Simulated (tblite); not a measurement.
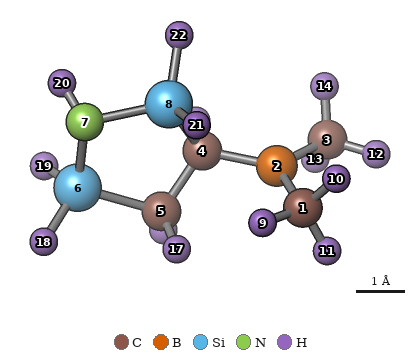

The structure as given in the input (ball-and-stick view, seen at a tilt; atoms are numbered from 1 in the order of the input).

## C4H14BNSi2: geometry relaxation (part 1 of 2)

The run: geometry relaxation of C4H14BNSi2. Method and program: GFN2-xTB geometry optimisation, gas phase (tblite 0.8.0).

It belongs to a series of runs on one base structure; here: H on C replaced by BMe2.

## Input file
```
{"job": {"kind": "relax", "xc": "GFN2-xTB", "basis": "xTB"}, "charge": 0, "multiplicity": 1}
C      2.038600    -0.774400     0.976100
B      1.403700     0.044600    -0.258400
C      2.392800     0.658100    -1.338200
C     -0.175400     0.248500    -0.418800
C     -0.939400    -1.077600    -0.515700
Si    -2.710500    -0.707000    -0.042100
N     -2.631600     0.683900     1.085100
Si    -0.909700     1.183200     1.033700
H      1.238000    -1.141200     1.656300
H      2.707000    -0.109400     1.553000
H      2.599600    -1.641400     0.588800
H      3.436500     0.431700    -1.087600
H      2.140900     0.231800    -2.325700
H      2.249800     1.761300    -1.378000
H     -0.372400     0.850900    -1.322800
H     -0.896000    -1.475400    -1.545700
H     -0.547700    -1.835100     0.187900
H     -3.317300    -1.877700     0.615500
H     -3.469500    -0.319400    -1.230300
H     -3.177600     1.453000     0.654600
H     -0.268100     0.799700     2.294200
H     -0.802000     2.631200     0.817100
```

The first line tells a small driver script what to run in tblite; the rest is the geometry in Å.

Command:
```bash
OMP_NUM_THREADS=1 python <driver script> task.json out
```

## What the program printed
```
step      E/eV     max force
  0    -634.62199    1.871
  1    -634.77735    1.349
  2    -634.88816    0.611
  3    -634.92919    0.663
  4    -634.98175    0.381
  5    -635.01211    0.366
  6    -635.04038    0.376
  7    -635.06627    0.456
  8    -635.09031    0.328
  9    -635.11016    0.293
 10    -635.12841    0.285
 11    -635.14566    0.306
 12    -635.14181    1.330
 13    -635.16789    0.248
 14    -635.17402    0.199
 15    -635.18134    0.150
 16    -635.18359    0.149
 17    -635.18950    0.130
 18    -635.19209    0.113
 19    -635.19446    0.095
 20    -635.19603    0.086
 21    -635.19753    0.077
 22    -635.19872    0.077
 23    -635.19971    0.065
 24    -635.20046    0.044
 25    -635.20107    0.044
 26    -635.20168    0.052
 27    -635.20244    0.081
 28    -635.20339    0.085
 29    -635.20444    0.078
 30    -635.20544    0.077
 31    -635.20636    0.080
 32    -635.20732    0.153
 33    -635.20841    0.098
 34    -635.20981    0.130
 35    -635.21149    0.122
 36    -635.21310    0.117
 37    -635.21510    0.115
 38    -635.21749    0.116
 39    -635.21986    0.113
 40    -635.22198    0.099
 41    -635.22398    0.097
 42    -635.22621    0.107
 43    -635.22867    0.106
 44    -635.23060    0.099
 45    -635.23169    0.067
 46    -635.23254    0.056
 47    -635.23347    0.079
 48    -635.23441    0.083
 49    -635.23524    0.068
 50    -635.23594    0.068
 51    -635.23659    0.064
 52    -635.23726    0.064
 53    -635.23790    0.056
 54    -635.23845    0.048
 55    -635.23904    0.059
 56    -635.23961    0.055
 57    -635.24009    0.049
 58    -635.24049    0.050
 59    -635.24096    0.046
 60    -635.24158    0.058
 61    -635.24227    0.050
 62    -635.24293    0.059
 63    -635.24356    0.068
 64    -635.24430    0.056
 65    -635.24522    0.071
 66    -635.24611    0.068
 67    -635.24681    0.066
 68    -635.24734    0.060
 69    -635.24801    0.091
 70    -635.24900    0.084
 71    -635.25012    0.084
 72    -635.25098    0.056
 73    -635.25159    0.060
 74    -635.25218    0.068
 75    -635.25297    0.062
 76    -635.25386    0.064
 77    -635.25463    0.071
 78    -635.25517    0.054
 79    -635.25557    0.043
 80    -635.25598    0.055
 81    -635.25651    0.060
 82    -635.25702    0.051
 83    -635.25751    0.045
 84    -635.25793    0.038
 85    -635.25833    0.035
 86    -635.25875    0.038
 87    -635.25923    0.043
 88    -635.25973    0.045
 89    -635.26019    0.046
 90    -635.26063    0.049
 91    -635.26108    0.056
 92    -635.26149    0.042
 93    -635.26177    0.034
 94    -635.26197    0.030
 95    -635.26220    0.035
 96    -635.26249    0.040
 97    -635.26279    0.049
 98    -635.26306    0.061
 99    -635.26332    0.057
100    -635.26364    0.048
101    -635.26405    0.043
102    -635.26432    0.028
103    -635.26444    0.026
104    -635.26455    0.031
105    -635.26470    0.040
106    -635.26487    0.034
107    -635.26501    0.019
108    -635.26509    0.017
109    -635.26515    0.021
110    -635.26523    0.025
111    -635.26534    0.026
112    -635.26546    0.027
113    -635.26562    0.033
114    -635.26584    0.034
115    -635.26610    0.040
116    -635.26634    0.032
117    -635.26649    0.020
118    -635.26658    0.018
119    -635.26667    0.021
120    -635.26680    0.022
121    -635.26696    0.019
122    -635.26712    0.024
123    -635.26726    0.022
124    -635.26738    0.023
125    -635.26748    0.023
126    -635.26757    0.021
127    -635.26764    0.020
128    -635.26771    0.019
129    -635.26778    0.018
130    -635.26784    0.016
131    -635.26789    0.014
132    -635.26794    0.014
133    -635.26799    0.014
134    -635.26805    0.019
135    -635.26812    0.022
136    -635.26820    0.022
137    -635.26830    0.021
138    -635.26844    0.028
139    -635.26863    0.030
140    -635.26878    0.039
141    -635.26894    0.022
142    -635.26904    0.021
143    -635.26916    0.023
144    -635.26925    0.022
145    -635.26941    0.030
146    -635.26958    0.025
147    -635.26974    0.041
148    -635.27001    0.042
149    -635.27028    0.052
150    -635.27076    0.062
151    -635.27139    0.072
152    -635.27018    0.153
153    -635.27218    0.058
154    -635.27257    0.065
155    -635.27332    0.084
156    -635.27430    0.071
157    -635.27510    0.072
158    -635.27610    0.057
159    -635.27717    0.056
160    -635.27816    0.072
161    -635.23861    0.754
162    -635.27920    0.047
163    -635.27959    0.044
164    -635.28041    0.045
165    -635.28079    0.050
166    -635.28145    0.052
167    -635.28174    0.037
168    -635.28196    0.041
169    -635.28233    0.040
170    -635.28266    0.036
171    -635.28291    0.035
172    -635.28308    0.025
173    -635.28320    0.019
174    -635.28328    0.024
175    -635.28335    0.019
176    -635.28344    0.016
177    -635.28351    0.017
178    -635.28357    0.016
179    -635.28363    0.014
180    -635.28367    0.013
181    -635.28372    0.014
182    -635.28376    0.015
183    -635.28379    0.013
184    -635.28383    0.012
185    -635.28386    0.010
186    -635.28389    0.010
```

## Trajectory as extended XYZ (Å, eV, eV/Å), 10 of the 187 frames kept, from step=0 to step=186
```
22
Properties=species:S:1:pos:R:3:forces:R:3 step=0 energy=-634.62199
C     2.0386   -0.7744    0.9761   -0.8410   0.1700  -0.2260
B     1.4037    0.0446   -0.2584   -0.1260  -0.1360   0.2170
C     2.3928    0.6581   -1.3382   -0.2650   0.1590   0.2240
C    -0.1754    0.2485   -0.4188    1.3270  -0.2010  -0.3620
C    -0.9394   -1.0776   -0.5157    0.0130  -0.3110  -0.2180
Si   -2.7105   -0.7070   -0.0421   -1.0870   0.0290   0.6600
N    -2.6316    0.6839    1.0851    0.7200   0.3420  -1.6930
Si   -0.9097    1.1832    1.0337   -0.5850   0.4410   0.8410
H     1.2380   -1.1412    1.6563    0.7270   0.1240  -0.3200
H     2.7070   -0.1094    1.5530   -0.2260  -0.5480  -0.3110
H     2.5996   -1.6414    0.5888   -0.0930   0.4450   0.3970
H     3.4365    0.4317   -1.0876   -0.2590   0.2340  -0.3610
H     2.1409    0.2318   -2.3257    0.3050   0.3970   0.3720
H     2.2498    1.7613   -1.3780    0.2270  -0.7560  -0.1920
H    -0.3724    0.8509   -1.3228   -0.0740  -0.2750   0.1310
H    -0.8960   -1.4754   -1.5457    0.2800  -0.0480   0.5180
H    -0.5477   -1.8351    0.1879    0.0950   0.3480  -0.5020
H    -3.3173   -1.8777    0.6155    0.0010   0.2570   0.0270
H    -3.4695   -0.3194   -1.2303   -0.1400   0.0290  -0.0770
H    -3.1776    1.4530    0.6546    0.2370  -0.7160   0.8030
H    -0.2681    0.7997    2.2942   -0.1990   0.0160   0.0320
H    -0.8020    2.6312    0.8171   -0.0370   0.0000   0.0430
22
Properties=species:S:1:pos:R:3:forces:R:3 step=21 energy=-635.19753
C     2.0185   -0.8028    0.9482    0.0050  -0.0010  -0.0150
B     1.4304    0.0149   -0.2666   -0.0760   0.0120  -0.0040
C     2.4108    0.6673   -1.3220    0.0070   0.0170  -0.0030
C    -0.1142    0.2280   -0.4283   -0.0350  -0.0190  -0.0070
C    -0.9455   -1.0740   -0.5183    0.0110   0.0070   0.0150
Si   -2.7772   -0.7038   -0.1478    0.0400  -0.0240   0.0020
N    -2.5155    0.7827    0.7061    0.0280  -0.0170   0.0040
Si   -0.8724    1.2566    0.9995   -0.0150   0.0130   0.0000
H     1.2593   -1.1799    1.6301    0.0520  -0.0270   0.0110
H     2.6970   -0.1706    1.5212   -0.0340   0.0300   0.0350
H     2.6265   -1.6443    0.6197   -0.0340  -0.0510  -0.0370
H     3.4656    0.4952   -1.1248    0.0380   0.0120   0.0240
H     2.2022    0.2858   -2.3213   -0.0080  -0.0190  -0.0080
H     2.2555    1.7436   -1.3839    0.0000   0.0270   0.0190
H    -0.3321    0.8010   -1.3380    0.0010  -0.0090   0.0140
H    -0.7925   -1.5312   -1.4990   -0.0340   0.0270   0.0340
H    -0.5717   -1.8002    0.2065   -0.0040   0.0410   0.0120
H    -3.3878   -1.7230    0.7180   -0.0060   0.0100  -0.0150
H    -3.6287   -0.4705   -1.3215    0.0340   0.0130  -0.0010
H    -3.2849    1.2800    1.1181    0.0360  -0.0090   0.0240
H    -0.4264    0.8535    2.3448   -0.0030   0.0200  -0.0580
H    -0.7274    2.7112    0.8585   -0.0030  -0.0530  -0.0440
22
Properties=species:S:1:pos:R:3:forces:R:3 step=41 energy=-635.22398
C     1.9996   -0.8569    0.8977   -0.0310  -0.0130   0.0080
B     1.4017    0.0234   -0.2669    0.0160  -0.0350  -0.0400
C     2.4073    0.7363   -1.2519    0.0510   0.0150  -0.0040
C    -0.1336    0.1948   -0.4662   -0.0670   0.0310   0.0390
C    -0.9525   -1.1092   -0.4695   -0.0770  -0.0460   0.0190
Si   -2.7764   -0.7034   -0.1305   -0.0580   0.0080  -0.0150
N    -2.4902    0.7316    0.8062    0.0120  -0.0330  -0.0290
Si   -0.8583    1.3051    0.9166   -0.0320   0.0050   0.0550
H     1.2513   -1.2912    1.5553    0.0080  -0.0350   0.0490
H     2.6696   -0.2548    1.5130    0.0000  -0.0500  -0.0190
H     2.6033   -1.6715    0.4958   -0.0010   0.0210   0.0460
H     3.4485    0.5907   -0.9773    0.0740   0.0480  -0.0400
H     2.2756    0.3371   -2.2582    0.0240   0.0530  -0.0090
H     2.2264    1.8073   -1.3210   -0.0250   0.0130  -0.0250
H    -0.3688    0.7210   -1.3972    0.0480   0.0080  -0.0380
H    -0.8040   -1.6294   -1.4167   -0.0110   0.0060  -0.0340
H    -0.5713   -1.7816    0.2983   -0.0240  -0.0160   0.0610
H    -3.5024   -1.7071    0.6591    0.0400   0.0310  -0.0170
H    -3.5252   -0.3802   -1.3555   -0.0060  -0.0100   0.0290
H    -3.2404    1.1824    1.3007    0.0670  -0.0040  -0.0250
H    -0.3175    1.0376    2.2568    0.0160   0.0310  -0.0040
H    -0.7531    2.7376    0.6109   -0.0230  -0.0300  -0.0070
22
Properties=species:S:1:pos:R:3:forces:R:3 step=62 energy=-635.24293
C     1.9968   -0.9498    0.8574    0.0000   0.0220   0.0030
B     1.4062   -0.0184   -0.2734   -0.0090  -0.0140  -0.0400
C     2.3974    0.8250   -1.1757    0.0090   0.0220   0.0140
C    -0.1298    0.1333   -0.4974   -0.0050  -0.0500  -0.0310
C    -0.9787   -1.1510   -0.4337   -0.0310  -0.0120  -0.0130
Si   -2.7922   -0.6848   -0.1246   -0.0110   0.0180   0.0150
N    -2.4362    0.6891    0.8771    0.0030   0.0130  -0.0150
Si   -0.8313    1.3334    0.8263    0.0240  -0.0110  -0.0330
H     1.2434   -1.4020    1.4983    0.0210  -0.0180   0.0130
H     2.6706   -0.3783    1.4947    0.0170   0.0000   0.0280
H     2.6000   -1.7553    0.4386   -0.0270   0.0030  -0.0190
H     3.4341    0.7938   -0.8479    0.0100   0.0080   0.0000
H     2.3748    0.4590   -2.2034   -0.0040   0.0020   0.0290
H     2.0955    1.8705   -1.2256   -0.0060   0.0080  -0.0030
H    -0.3415    0.6155   -1.4585   -0.0090   0.0060   0.0170
H    -0.8330   -1.7310   -1.3463    0.0030   0.0020  -0.0040
H    -0.6278   -1.7792    0.3864   -0.0130  -0.0080  -0.0180
H    -3.5716   -1.6731    0.6250    0.0050   0.0050   0.0200
H    -3.5152   -0.2872   -1.3441    0.0180  -0.0200   0.0240
H    -3.1470    1.1447    1.4205   -0.0240  -0.0140  -0.0260
H    -0.2017    1.2413    2.1472    0.0090   0.0060   0.0360
H    -0.8230    2.7242    0.3585    0.0190   0.0350   0.0030
```

The GFN2-xTB geometry optimisation behind this (22 atoms in its input) took 3 s of wall time on one thread of Arm Neoverse N1, with a peak memory of 0.18 GiB. The host was shared with other jobs, which can slow a run.
